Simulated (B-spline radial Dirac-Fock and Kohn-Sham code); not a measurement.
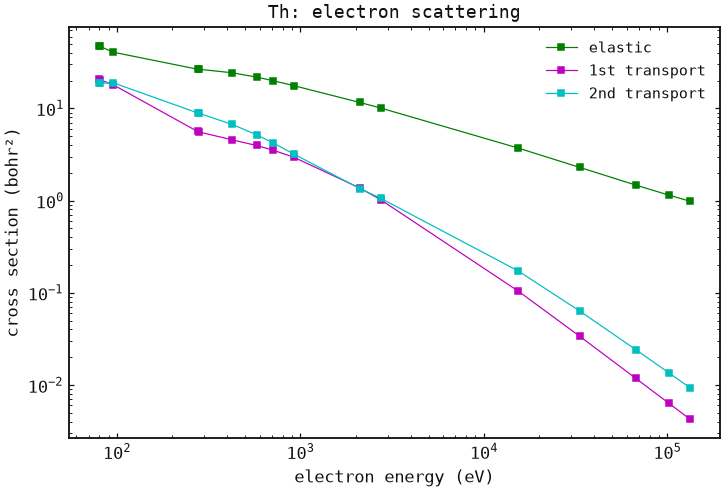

Integrated elastic and transport cross sections for electrons against energy. The figure is for the thorium atom. Level of theory: Dirac partial waves in the static Dirac–Fock field with Furness–McCarthy exchange, no polarisation or absorption; calculated with a B-spline radial atomic code.

Why does the transport cross section fall faster?

Answer. It weights each event by 1 − cos θ, and fast electrons are deflected by small angles: at 133 keV it is 230 times smaller than the elastic one.
